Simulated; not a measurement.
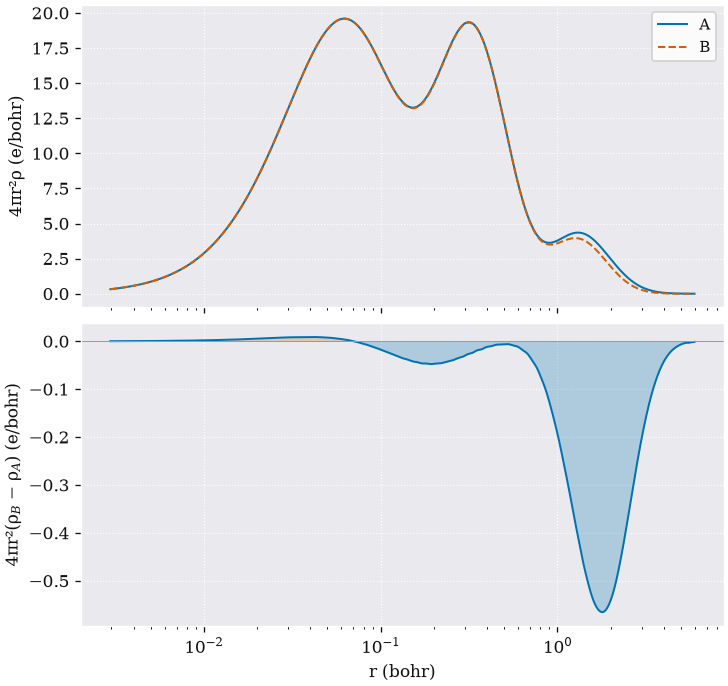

Two charge states of chlorine were computed: Cl²⁺ in [Ne] 3s2 3p3 (3p: 2 up, 1 down); Cl⁺ in [Ne] 3s2 3p4 (high spin). Level of theory: non-relativistic Kohn-Sham, PBE, spin-polarised, spherical densities, point nucleus. Computed with the in-house radial solver.

The plot shows both radial densities and the radial density of run B less that of run A; on the logarithmic r axis, areas aren't charges.

Q: Which run is A and which is B? Where does the charge move?

Answer: A is Cl⁺ in [Ne] 3s2 3p4 (high spin); B is Cl²⁺ in [Ne] 3s2 3p3 (3p: 2 up, 1 down). B holds hardly more charge than A anywhere and 1.0 electrons fewer where it is negative (most at r = 1.8 bohr), a net change of −1. The energy of B less that of A is 26.2 eV.

Two timed runs behind this took 0.1 s of wall time each, on one thread (processor not recorded).
